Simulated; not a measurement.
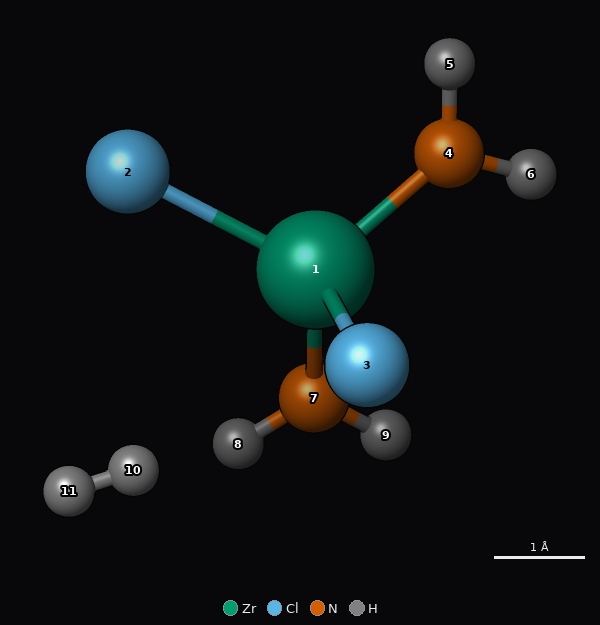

**Figure 1.** The structure as given in the input (ball-and-stick view, seen at a tilt; atoms are numbered from 1 in the order of the input). Sticks mark near contacts. Bond lengths as drawn: Cl–Zr 2.37 to 2.39 Å, H–H 0.77 Å, H–N 1.03 Å and N–Zr 2.02 Å.

# Molecular dynamics of ZrN₂H₆Cl₂ (part 1 of 4)

System: ZrN₂H₆Cl₂.
Method: RKS PBE/def2-SVP.

It belongs to a series of runs on one base structure; here: dynamics from the highest image of the converged band. Figures and captions count atoms from 1; the log counts them from 0 in places.

**The input**
```yaml
crystal:
  periodic: [false, false, false]
  atoms:
    - { symbol: Zr, position_ang: [-0.551396, 0.130508, 0.006634] }
    - { symbol: Cl, position_ang: [-1.068377, 0.095053, 2.322201] }
    - { symbol: Cl, position_ang: [1.812582, -0.034291, -0.339207] }
    - { symbol: "N", position_ang: [-1.15266, 1.848483, -0.870948] }
    - { symbol: H, position_ang: [-1.264669, 2.755375, -0.398581] }
    - { symbol: H, position_ang: [-1.309137, 1.996531, -1.876383] }
    - { symbol: "N", position_ang: [-1.405139, -1.416966, -0.973642] }
    - { symbol: H, position_ang: [-1.63065, -2.321514, -0.538443] }
    - { symbol: H, position_ang: [-1.596179, -1.494897, -1.980348] }
    - { symbol: H, position_ang: [2.629342, -2.081962, 1.689852] }
    - { symbol: H, position_ang: [2.721582, -2.59472, 2.255965] }
basis:
  gaussian: { orbitals: def2-SVP }
hamiltonian:
  xc: pbe
md:
  timestep: 0.5
  n_steps: 200
  ensemble: nve
  temperature: 300.0
  initial_velocities: maxwell_boltzmann
  seed: 6186
```

Machine: 4 threads of Arm Neoverse V1, 24 GiB of memory available, shared host.

Launched with:
```bash
dft run input.yaml --threads 4 --pin off --max-ram 5120MiB --backend cpu --events-out ev --progress --plain --runs-dir out
```

**What the program printed**
```
Engine: dft, aarch64-unknown-linux-gnu
Functional definition: PBE
  parameter kappa = 0.804
  parameter beta = 0.06672455060314922
  exchange = pbe_x(kappa = kappa, mu = beta*pi^2/3)
  correlation = pbe_c(beta = beta)
1360 factors; their error is unknown
mean field evaluation 1: about -29368.0419 eV, gradient 9.2e1 eV
mean field evaluation 2: about -29223.5561 eV, gradient 2.3e2 eV
mean field evaluation 4: about -29383.0459 eV, gradient 3.0e1 eV
mean field evaluation 8: about -29385.6485 eV, gradient 1.9e-1 eV
mean field evaluation 16: about -29385.5921 eV, gradient 2.2e-3 eV
mean field -29385.59206250 eV, -1079.9005900274 hartree, gradient 1.1e-5 eV, S^2 0.000000; 0 other end points of the search recorded, 0 dependent functions left out
the calculation of the forces begins
reference -29385.59215528 eV, -1079.9005934367 hartree; 33, 33 occupied and 92, 92 virtual orbitals, 1360 factors
md step     0: t =     0.00 fs  T =   300.0 K  F+E_penalty+E_count = -29385.59206250 eV  E_kin = 0.349002 eV  conserved = -29385.24306051 eV  (31 SCF iters)
these checks for a lower state are left out or cut short: starts, cluster_reference, orbital_swaps, neighbouring_geometries, increment
1360 factors; their error is unknown
mean field -29385.58729092 eV, -1079.9004146749 hartree, gradient 1.2e-5 eV, S^2 0.000000; 0 other end points of the search recorded, 0 dependent functions left out
the calculation of the forces begins
reference -29385.58738370 eV, -1079.9004180846 hartree; 33, 33 occupied and 92, 92 virtual orbitals, 1360 factors
md step     1: t =     0.50 fs  T =   296.0 K  F+E_penalty+E_count = -29385.58729092 eV  E_kin = 0.344337 eV  conserved = -29385.24295436 eV  (32 SCF iters)
[... from here on the SCF iterations and repeated set-up lines of each step are left out, up to the last step ...]
md step     2: t =     1.00 fs  T =   285.5 K  F+E_penalty+E_count = -29385.57482441 eV  E_kin = 0.332125 eV  conserved = -29385.24269924 eV  (33 SCF iters)
md step     3: t =     1.50 fs  T =   271.9 K  F+E_penalty+E_count = -29385.55866978 eV  E_kin = 0.316268 eV  conserved = -29385.24240192 eV  (33 SCF iters)
md step     4: t =     2.00 fs  T =   259.1 K  F+E_penalty+E_count = -29385.54354171 eV  E_kin = 0.301381 eV  conserved = -29385.24216085 eV  (33 SCF iters)
md step     5: t =     2.50 fs  T =   250.4 K  F+E_penalty+E_count = -29385.53329223 eV  E_kin = 0.291250 eV  conserved = -29385.24204260 eV  (33 SCF iters)
md step     6: t =     3.00 fs  T =   247.3 K  F+E_penalty+E_count = -29385.52982479 eV  E_kin = 0.287750 eV  conserved = -29385.24207501 eV  (33 SCF iters)
md step     7: t =     3.50 fs  T =   249.6 K  F+E_penalty+E_count = -29385.53263344 eV  E_kin = 0.290386 eV  conserved = -29385.24224707 eV  (33 SCF iters)
md step     8: t =     4.00 fs  T =   254.8 K  F+E_penalty+E_count = -29385.53898533 eV  E_kin = 0.296475 eV  conserved = -29385.24251016 eV  (32 SCF iters)
md step     9: t =     4.50 fs  T =   259.5 K  F+E_penalty+E_count = -29385.54472339 eV  E_kin = 0.301942 eV  conserved = -29385.24278101 eV  (33 SCF iters)
md step    10: t =     5.00 fs  T =   260.2 K  F+E_penalty+E_count = -29385.54560966 eV  E_kin = 0.302653 eV  conserved = -29385.24295646 eV  (33 SCF iters)
md step    11: t =     5.50 fs  T =   254.4 K  F+E_penalty+E_count = -29385.53895454 eV  E_kin = 0.296009 eV  conserved = -29385.24294544 eV  (32 SCF iters)
md step    12: t =     6.00 fs  T =   242.6 K  F+E_penalty+E_count = -29385.52500049 eV  E_kin = 0.282281 eV  conserved = -29385.24271929 eV  (32 SCF iters)
md step    13: t =     6.50 fs  T =   227.7 K  F+E_penalty+E_count = -29385.50729603 eV  E_kin = 0.264942 eV  conserved = -29385.24235418 eV  (33 SCF iters)
md step    14: t =     7.00 fs  T =   214.4 K  F+E_penalty+E_count = -29385.49146356 eV  E_kin = 0.249442 eV  conserved = -29385.24202162 eV  (32 SCF iters)
md step    15: t =     7.50 fs  T =   206.9 K  F+E_penalty+E_count = -29385.48256964 eV  E_kin = 0.240668 eV  conserved = -29385.24190202 eV  (32 SCF iters)
md step    16: t =     8.00 fs  T =   206.6 K  F+E_penalty+E_count = -29385.48241512 eV  E_kin = 0.240348 eV  conserved = -29385.24206670 eV  (32 SCF iters)
md step    17: t =     8.50 fs  T =   211.5 K  F+E_penalty+E_count = -29385.48847480 eV  E_kin = 0.246049 eV  conserved = -29385.24242534 eV  (32 SCF iters)
md step    18: t =     9.00 fs  T =   217.0 K  F+E_penalty+E_count = -29385.49524674 eV  E_kin = 0.252459 eV  conserved = -29385.24278795 eV  (33 SCF iters)
md step    19: t =     9.50 fs  T =   218.4 K  F+E_penalty+E_count = -29385.49710323 eV  E_kin = 0.254115 eV  conserved = -29385.24298834 eV  (32 SCF iters)
md step    20: t =    10.00 fs  T =   213.1 K  F+E_penalty+E_count = -29385.49085190 eV  E_kin = 0.247888 eV  conserved = -29385.24296379 eV  (34 SCF iters)
md step    21: t =    10.50 fs  T =   201.2 K  F+E_penalty+E_count = -29385.47676528 eV  E_kin = 0.234008 eV  conserved = -29385.24275761 eV  (34 SCF iters)
md step    22: t =    11.00 fs  T =   185.3 K  F+E_penalty+E_count = -29385.45798780 eV  E_kin = 0.215519 eV  conserved = -29385.24246898 eV  (33 SCF iters)
md step    23: t =    11.50 fs  T =   169.2 K  F+E_penalty+E_count = -29385.43901500 eV  E_kin = 0.196811 eV  conserved = -29385.24220422 eV  (34 SCF iters)
md step    24: t =    12.00 fs  T =   156.4 K  F+E_penalty+E_count = -29385.42401939 eV  E_kin = 0.181975 eV  conserved = -29385.24204410 eV  (32 SCF iters)
md step    25: t =    12.50 fs  T =   149.1 K  F+E_penalty+E_count = -29385.41554037 eV  E_kin = 0.173508 eV  conserved = -29385.24203255 eV  (33 SCF iters)
md step    26: t =    13.00 fs  T =   147.5 K  F+E_penalty+E_count = -29385.41376379 eV  E_kin = 0.171591 eV  conserved = -29385.24217310 eV  (33 SCF iters)
md step    27: t =    13.50 fs  T =   149.6 K  F+E_penalty+E_count = -29385.41646958 eV  E_kin = 0.174042 eV  conserved = -29385.24242725 eV  (33 SCF iters)
md step    28: t =    14.00 fs  T =   152.1 K  F+E_penalty+E_count = -29385.41967121 eV  E_kin = 0.176955 eV  conserved = -29385.24271574 eV  (32 SCF iters)
md step    29: t =    14.50 fs  T =   151.3 K  F+E_penalty+E_count = -29385.41890571 eV  E_kin = 0.175976 eV  conserved = -29385.24292921 eV  (33 SCF iters)
md step    30: t =    15.00 fs  T =   144.4 K  F+E_penalty+E_count = -29385.41096092 eV  E_kin = 0.168000 eV  conserved = -29385.24296081 eV  (34 SCF iters)
md step    31: t =    15.50 fs  T =   131.3 K  F+E_penalty+E_count = -29385.39550630 eV  E_kin = 0.152746 eV  conserved = -29385.24276055 eV  (33 SCF iters)
md step    32: t =    16.00 fs  T =   114.7 K  F+E_penalty+E_count = -29385.37579014 eV  E_kin = 0.133402 eV  conserved = -29385.24238772 eV  (34 SCF iters)
md step    33: t =    16.50 fs  T =    99.4 K  F+E_penalty+E_count = -29385.35764563 eV  E_kin = 0.115632 eV  conserved = -29385.24201384 eV  (33 SCF iters)
md step    34: t =    17.00 fs  T =    90.3 K  F+E_penalty+E_count = -29385.34684449 eV  E_kin = 0.105007 eV  conserved = -29385.24183723 eV  (33 SCF iters)
md step    35: t =    17.50 fs  T =    89.5 K  F+E_penalty+E_count = -29385.34609812 eV  E_kin = 0.104143 eV  conserved = -29385.24195495 eV  (32 SCF iters)
md step    36: t =    18.00 fs  T =    95.7 K  F+E_penalty+E_count = -29385.35360965 eV  E_kin = 0.111317 eV  conserved = -29385.24229255 eV  (34 SCF iters)
md step    37: t =    18.50 fs  T =   104.5 K  F+E_penalty+E_count = -29385.36417691 eV  E_kin = 0.121515 eV  conserved = -29385.24266165 eV  (34 SCF iters)
md step    38: t =    19.00 fs  T =   111.0 K  F+E_penalty+E_count = -29385.37202390 eV  E_kin = 0.129137 eV  conserved = -29385.24288696 eV  (34 SCF iters)
md step    39: t =    19.50 fs  T =   112.3 K  F+E_penalty+E_count = -29385.37350134 eV  E_kin = 0.130606 eV  conserved = -29385.24289559 eV  (32 SCF iters)
md step    40: t =    20.00 fs  T =   107.9 K  F+E_penalty+E_count = -29385.36829017 eV  E_kin = 0.125569 eV  conserved = -29385.24272163 eV  (34 SCF iters)
md step    41: t =    20.50 fs  T =   100.1 K  F+E_penalty+E_count = -29385.35895963 eV  E_kin = 0.116501 eV  conserved = -29385.24245868 eV  (33 SCF iters)
md step    42: t =    21.00 fs  T =    92.3 K  F+E_penalty+E_count = -29385.34955153 eV  E_kin = 0.107343 eV  conserved = -29385.24220833 eV  (34 SCF iters)
md step    43: t =    21.50 fs  T =    87.6 K  F+E_penalty+E_count = -29385.34397603 eV  E_kin = 0.101926 eV  conserved = -29385.24204998 eV  (34 SCF iters)
md step    44: t =    22.00 fs  T =    88.3 K  F+E_penalty+E_count = -29385.34472600 eV  E_kin = 0.102697 eV  conserved = -29385.24202852 eV  (34 SCF iters)
md step    45: t =    22.50 fs  T =    94.5 K  F+E_penalty+E_count = -29385.35213547 eV  E_kin = 0.109983 eV  conserved = -29385.24215236 eV  (32 SCF iters)
md step    46: t =    23.00 fs  T =   104.8 K  F+E_penalty+E_count = -29385.36425072 eV  E_kin = 0.121860 eV  conserved = -29385.24239034 eV  (33 SCF iters)
md step    47: t =    23.50 fs  T =   115.8 K  F+E_penalty+E_count = -29385.37734520 eV  E_kin = 0.134672 eV  conserved = -29385.24267274 eV  (32 SCF iters)
md step    48: t =    24.00 fs  T =   123.9 K  F+E_penalty+E_count = -29385.38705383 eV  E_kin = 0.144154 eV  conserved = -29385.24289948 eV  (32 SCF iters)
md step    49: t =    24.50 fs  T =   126.4 K  F+E_penalty+E_count = -29385.38995830 eV  E_kin = 0.146991 eV  conserved = -29385.24296754 eV  (32 SCF iters)
md step    50: t =    25.00 fs  T =   122.4 K  F+E_penalty+E_count = -29385.38516422 eV  E_kin = 0.142344 eV  conserved = -29385.24282006 eV  (32 SCF iters)
md step    51: t =    25.50 fs  T =   114.0 K  F+E_penalty+E_count = -29385.37510994 eV  E_kin = 0.132613 eV  conserved = -29385.24249716 eV  (33 SCF iters)
md step    52: t =    26.00 fs  T =   105.5 K  F+E_penalty+E_count = -29385.36487186 eV  E_kin = 0.122727 eV  conserved = -29385.24214446 eV  (32 SCF iters)
md step    53: t =    26.50 fs  T =   101.4 K  F+E_penalty+E_count = -29385.35990577 eV  E_kin = 0.117962 eV  conserved = -29385.24194409 eV  (33 SCF iters)
md step    54: t =    27.00 fs  T =   104.3 K  F+E_penalty+E_count = -29385.36328989 eV  E_kin = 0.121289 eV  conserved = -29385.24200061 eV  (31 SCF iters)
md step    55: t =    27.50 fs  T =   113.4 K  F+E_penalty+E_count = -29385.37416099 eV  E_kin = 0.131891 eV  conserved = -29385.24227016 eV  (34 SCF iters)
md step    56: t =    28.00 fs  T =   125.3 K  F+E_penalty+E_count = -29385.38835915 eV  E_kin = 0.145760 eV  conserved = -29385.24259884 eV  (33 SCF iters)
md step    57: t =    28.50 fs  T =   135.7 K  F+E_penalty+E_count = -29385.40074227 eV  E_kin = 0.157915 eV  conserved = -29385.24282761 eV  (33 SCF iters)
md step    58: t =    29.00 fs  T =   141.6 K  F+E_penalty+E_count = -29385.40763411 eV  E_kin = 0.164759 eV  conserved = -29385.24287510 eV  (33 SCF iters)
md step    59: t =    29.50 fs  T =   142.2 K  F+E_penalty+E_count = -29385.40814577 eV  E_kin = 0.165394 eV  conserved = -29385.24275193 eV  (31 SCF iters)
md step    60: t =    30.00 fs  T =   138.9 K  F+E_penalty+E_count = -29385.40408759 eV  E_kin = 0.161560 eV  conserved = -29385.24252724 eV  (33 SCF iters)
md step    61: t =    30.50 fs  T =   134.6 K  F+E_penalty+E_count = -29385.39892873 eV  E_kin = 0.156641 eV  conserved = -29385.24228755 eV  (33 SCF iters)
md step    62: t =    31.00 fs  T =   132.7 K  F+E_penalty+E_count = -29385.39643272 eV  E_kin = 0.154323 eV  conserved = -29385.24210925 eV  (33 SCF iters)
md step    63: t =    31.50 fs  T =   135.3 K  F+E_penalty+E_count = -29385.39942322 eV  E_kin = 0.157378 eV  conserved = -29385.24204479 eV  (33 SCF iters)
md step    64: t =    32.00 fs  T =   143.4 K  F+E_penalty+E_count = -29385.40892352 eV  E_kin = 0.166807 eV  conserved = -29385.24211639 eV  (31 SCF iters)
md step    65: t =    32.50 fs  T =   156.0 K  F+E_penalty+E_count = -29385.42379580 eV  E_kin = 0.181485 eV  conserved = -29385.24231079 eV  (32 SCF iters)
md step    66: t =    33.00 fs  T =   170.5 K  F+E_penalty+E_count = -29385.44096833 eV  E_kin = 0.198393 eV  conserved = -29385.24257492 eV  (32 SCF iters)
md step    67: t =    33.50 fs  T =   183.5 K  F+E_penalty+E_count = -29385.45629663 eV  E_kin = 0.213476 eV  conserved = -29385.24282097 eV  (32 SCF iters)
md step    68: t =    34.00 fs  T =   191.7 K  F+E_penalty+E_count = -29385.46595974 eV  E_kin = 0.223012 eV  conserved = -29385.24294751 eV  (32 SCF iters)
md step    69: t =    34.50 fs  T =   193.5 K  F+E_penalty+E_count = -29385.46802688 eV  E_kin = 0.225144 eV  conserved = -29385.24288321 eV  (32 SCF iters)
md step    70: t =    35.00 fs  T =   189.9 K  F+E_penalty+E_count = -29385.46351642 eV  E_kin = 0.220880 eV  conserved = -29385.24263665 eV  (32 SCF iters)
md step    71: t =    35.50 fs  T =   183.9 K  F+E_penalty+E_count = -29385.45620685 eV  E_kin = 0.213889 eV  conserved = -29385.24231800 eV  (32 SCF iters)
md step    72: t =    36.00 fs  T =   179.5 K  F+E_penalty+E_count = -29385.45094148 eV  E_kin = 0.208851 eV  conserved = -29385.24209089 eV  (33 SCF iters)
md step    73: t =    36.50 fs  T =   179.7 K  F+E_penalty+E_count = -29385.45116105 eV  E_kin = 0.209087 eV  conserved = -29385.24207409 eV  (32 SCF iters)
md step    74: t =    37.00 fs  T =   184.7 K  F+E_penalty+E_count = -29385.45712819 eV  E_kin = 0.214865 eV  conserved = -29385.24226325 eV  (32 SCF iters)
md step    75: t =    37.50 fs  T =   192.1 K  F+E_penalty+E_count = -29385.46597826 eV  E_kin = 0.223437 eV  conserved = -29385.24254168 eV  (32 SCF iters)
md step    76: t =    38.00 fs  T =   198.3 K  F+E_penalty+E_count = -29385.47345158 eV  E_kin = 0.230687 eV  conserved = -29385.24276462 eV  (33 SCF iters)
md step    77: t =    38.50 fs  T =   200.5 K  F+E_penalty+E_count = -29385.47608957 eV  E_kin = 0.233248 eV  conserved = -29385.24284109 eV  (33 SCF iters)
md step    78: t =    39.00 fs  T =   197.6 K  F+E_penalty+E_count = -29385.47266735 eV  E_kin = 0.229906 eV  conserved = -29385.24276111 eV  (33 SCF iters)
md step    79: t =    39.50 fs  T =   190.7 K  F+E_penalty+E_count = -29385.46440625 eV  E_kin = 0.221832 eV  conserved = -29385.24257471 eV  (32 SCF iters)
md step    80: t =    40.00 fs  T =   182.1 K  F+E_penalty+E_count = -29385.45423573 eV  E_kin = 0.211880 eV  conserved = -29385.24235561 eV  (32 SCF iters)
md step    81: t =    40.50 fs  T =   174.9 K  F+E_penalty+E_count = -29385.44563657 eV  E_kin = 0.203461 eV  conserved = -29385.24217521 eV  (32 SCF iters)
md step    82: t =    41.00 fs  T =   171.4 K  F+E_penalty+E_count = -29385.44149676 eV  E_kin = 0.199410 eV  conserved = -29385.24208700 eV  (32 SCF iters)
md step    83: t =    41.50 fs  T =   172.9 K  F+E_penalty+E_count = -29385.44324200 eV  E_kin = 0.201123 eV  conserved = -29385.24211880 eV  (31 SCF iters)
md step    84: t =    42.00 fs  T =   178.9 K  F+E_penalty+E_count = -29385.45038657 eV  E_kin = 0.208120 eV  conserved = -29385.24226690 eV  (32 SCF iters)
md step    85: t =    42.50 fs  T =   187.5 K  F+E_penalty+E_count = -29385.46060406 eV  E_kin = 0.218112 eV  conserved = -29385.24249198 eV  (32 SCF iters)
md step    86: t =    43.00 fs  T =   195.7 K  F+E_penalty+E_count = -29385.47037259 eV  E_kin = 0.227651 eV  conserved = -29385.24272144 eV  (32 SCF iters)
md step    87: t =    43.50 fs  T =   200.5 K  F+E_penalty+E_count = -29385.47613374 eV  E_kin = 0.233268 eV  conserved = -29385.24286596 eV  (32 SCF iters)
md step    88: t =    44.00 fs  T =   200.1 K  F+E_penalty+E_count = -29385.47568121 eV  E_kin = 0.232827 eV  conserved = -29385.24285442 eV  (32 SCF iters)
md step    89: t =    44.50 fs  T =   194.7 K  F+E_penalty+E_count = -29385.46922686 eV  E_kin = 0.226548 eV  conserved = -29385.24267839 eV  (33 SCF iters)
md step    90: t =    45.00 fs  T =   186.6 K  F+E_penalty+E_count = -29385.45948916 eV  E_kin = 0.217075 eV  conserved = -29385.24241445 eV  (32 SCF iters)
md step    91: t =    45.50 fs  T =   179.1 K  F+E_penalty+E_count = -29385.45049525 eV  E_kin = 0.208299 eV  conserved = -29385.24219608 eV  (32 SCF iters)
md step    92: t =    46.00 fs  T =   174.9 K  F+E_penalty+E_count = -29385.44555750 eV  E_kin = 0.203421 eV  conserved = -29385.24213630 eV  (31 SCF iters)
md step    93: t =    46.50 fs  T =   174.8 K  F+E_penalty+E_count = -29385.44557159 eV  E_kin = 0.203314 eV  conserved = -29385.24225730 eV  (33 SCF iters)
md step    94: t =    47.00 fs  T =   177.2 K  F+E_penalty+E_count = -29385.44867220 eV  E_kin = 0.206189 eV  conserved = -29385.24248319 eV  (32 SCF iters)
md step    95: t =    47.50 fs  T =   179.4 K  F+E_penalty+E_count = -29385.45136020 eV  E_kin = 0.208663 eV  conserved = -29385.24269706 eV  (32 SCF iters)
md step    96: t =    48.00 fs  T =   178.3 K  F+E_penalty+E_count = -29385.45028016 eV  E_kin = 0.207472 eV  conserved = -29385.24280816 eV  (32 SCF iters)
md step    97: t =    48.50 fs  T =   172.7 K  F+E_penalty+E_count = -29385.44364195 eV  E_kin = 0.200857 eV  conserved = -29385.24278454 eV  (31 SCF iters)
md step    98: t =    49.00 fs  T =   162.6 K  F+E_penalty+E_count = -29385.43176377 eV  E_kin = 0.189117 eV  conserved = -29385.24264680 eV  (33 SCF iters)
md step    99: t =    49.50 fs  T =   149.9 K  F+E_penalty+E_count = -29385.41678397 eV  E_kin = 0.174337 eV  conserved = -29385.24244662 eV  (31 SCF iters)
md step   100: t =    50.00 fs  T =   137.2 K  F+E_penalty+E_count = -29385.40185738 eV  E_kin = 0.159611 eV  conserved = -29385.24224623 eV  (33 SCF iters)
md step   101: t =    50.50 fs  T =   127.3 K  F+E_penalty+E_count = -29385.39015994 eV  E_kin = 0.148056 eV  conserved = -29385.24210391 eV  (33 SCF iters)
md step   102: t =    51.00 fs  T =   122.0 K  F+E_penalty+E_count = -29385.38394943 eV  E_kin = 0.141887 eV  conserved = -29385.24206241 eV  (33 SCF iters)
md step   103: t =    51.50 fs  T =   121.8 K  F+E_penalty+E_count = -29385.38387890 eV  E_kin = 0.141740 eV  conserved = -29385.24213906 eV  (32 SCF iters)
```

Cost: the PBE/def2-SVP dynamics run behind this (11 atoms in its input) needed 6.8 min of wall time on 4 threads of Arm Neoverse V1. The machine was shared with other jobs. The program was a development build.
